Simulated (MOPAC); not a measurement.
Excited-state calculation, with input and output: SiPH6 (charge +1)

The run: excited-state calculation of SiPH6, charge +1, SMILES [SiH3][PH3+]. Method and program: PM7-, closed shell, COSMO solvent (MOPAC 23.2.5).

The geometry comes from this level: GFN2-xTB.

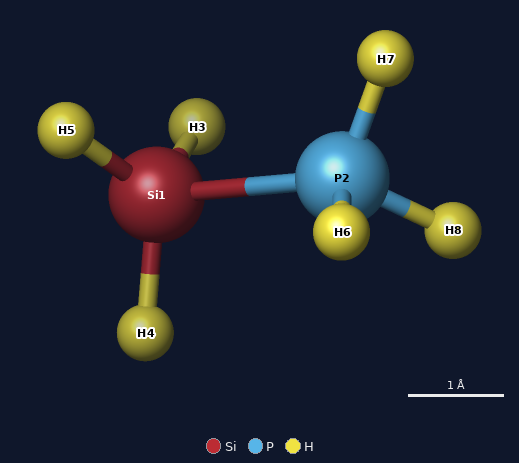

**Figure 1.** The structure as given in the input (ball-and-stick view, seen at a tilt; atoms are numbered from 1 in the order of the input). Bond lengths as drawn: H–P 1.38 Å, H–Si 1.46 Å and P–Si 2.36 Å.

## What the run reported

| quantity | value |
| --- | --- |
| outcome | refused by the program |
| basis functions | 24 |
| hardware | 1 thread of Arm Neoverse N1, 16 GiB of memory available, shared host |

Settings chosen away from the usual ones: eps; keyword; nspa; rsolv. The program refused the input: “JOB STOPPED. TO CONTINUE, SPECIFY "GEO-OK".”

## Input (job.mop)
```
precise cisdt rsolv=3.0 c.i.=(5,2) nspa=162 meci singlet charge=1 ++
n**2=2.028 eps=80 root=3 1scf pm7- aux(precision=6) t=10m threads=1
H6PSi, PM7-

Si
P 1 r2
H 1 r3 2 a3
H 1 r4 3 a4 2 d4
H 1 r5 4 a5 3 d5
H 2 r6 1 a6 4 d6
H 2 r7 6 a7 1 d7
H 2 r8 6 a8 7 d8

r2 2.357267
r3 1.460429
a3 100.283120
r4 1.460324
a4 116.926360
d4 -107.372400
r5 1.460488
a5 116.878180
d5 145.559390
r6 1.377641
a6 118.071730
d6 -60.588400
r7 1.377853
a7 99.667140
d7 128.853920
r8 1.377866
a8 99.664740
d8 101.637700
```

Launched with:
```bash
mopac job.mop
```

## The program's output
```
MOPAC v23.2.5
PM7- CALCULATION RESULTS

 *  PM7        - The PM7 Hamiltonian to be used
 *  CISDT      - C.I. USES 1, 2 AND 3 ELECTRON EXCITATIONS
 *  SINGLET    - SPIN STATE DEFINED AS A SINGLET
 *
 *
 *
 *                 CHARGE ON SYSTEM = +1
 *
 *
 *
 *  C.I.=(N,M) - 2 DOUBLY FILLED LEVELS USED IN A C.I. INVOLVING 5 M.O.'S
 *  ROOT       - IN A C.I. CALCULATION, ROOT "3" TO BE OPTIMIZED.
 *  EPS=80     - USE COSMO IMPLICIT SOLVATION MODEL
 *  RSOLV=  3.000
 *  N**2=2.028 - USED IN COSMO-CI
 *  NSPA=  162
 *  PRECISE    - TIGHTER CRITERIA TO BE USED
 *  1SCF       - DO 1 SCF AND THEN STOP
 *  THREADS=1  - MULTI-THREADING NOT USED
 *  AUX        - OUTPUT AUXILIARY INFORMATION
 *  MECI       - M.E.C.I. WORKING TO BE PRINTED
precise cisdt rsolv=3.0 c.i.=(5,2) nspa=162 meci singlet charge=1 n**2=2.028 eps=80 root=3 1scf pm7- aux(precision=6) t=10m threads=1 SYMMETRY
 H6PSi, PM7-

  ATOM    CHEMICAL      BOND LENGTH      BOND ANGLE     TWIST ANGLE
 NUMBER    SYMBOL       (ANGSTROMS)      (DEGREES)       (DEGREES)
   (I)                     NA:I           NB:NA:I       NC:NB:NA:I       NA    NB    NC
     1      Si          0.00000000       0.0000000       0.0000000        0     0     0
     2       P          2.35726700  *    0.0000000       0.0000000        1     0     0
     3       H          1.46042900  *  100.2831200  *    0.0000000        1     2     0
     4       H          1.46032400  *  116.9263600  * -107.3724000  *     1     3     2
     5       H          1.46048800  *  116.8781800  *  145.5593900  *     1     4     3
     6       H          1.37764100  *  118.0717300  *  -60.5884000  *     2     1     4
     7       H          1.37785300  *   99.6671400  *  128.8539200  *     2     6     1
     8       H          1.37786600  *   99.6647400  *  101.6377000  *     2     6     7

          CARTESIAN COORDINATES

    NO.       ATOM           X           Y           Z

     1        Si          0.0000      0.0000      0.0000
     2         P          2.3573      0.0000      0.0000
     3         H         -0.2607      1.4370      0.0000
     4         H         -0.2645     -0.7201     -1.2426
     5         H         -0.2583     -0.7165      1.2462
     6         H          3.0056     -1.2155      0.0144
     7         H          3.0002      0.6176      1.0505
     8         H          3.0109      0.5983     -1.0552

           Empirical Formula: H6 Si P  =     8 atoms

      MOLECULAR POINT GROUP   :   C3v

 SINGLET STATE CALCULATION

      RHF CALCULATION, NO. OF DOUBLY OCCUPIED LEVELS = 7

          DEGENERATE ENERGY LEVELS DETECTED IN MECI
          SOME OF THESE LEVELS WOULD BE TREATED BY MECI,
          WHILE OTHERS WOULD NOT.  THIS WOULD RESULT IN
          NON-REPRODUCIBLE ELECTRONIC ENERGIES.

  EIGENVALUES OF ACTIVE SPACE
  -18.2468  -17.6246   -5.0094   -3.0244   -3.0234

  EIGENVALUES BELOW ACTIVE SPACE
  -55.2960  -24.6339  -20.8916  -20.8889  -18.2470

  EIGENVALUES ABOVE ACTIVE SPACE
   -2.2068   -2.2031    0.2642    2.2880   14.9423

          JOB STOPPED. TO CONTINUE, SPECIFY "GEO-OK".

 *                                                                            *
 *     Error and normal termination messages reported in this calculation     *
 *                                                                            *
 * JOB STOPPED. TO CONTINUE, SPECIFY "GEO-OK".                                *
 * JOB ENDED NORMALLY                                                         *
 *                                                                            *

 TOTAL JOB TIME:             0.02 SECONDS

 == MOPAC DONE ==
```
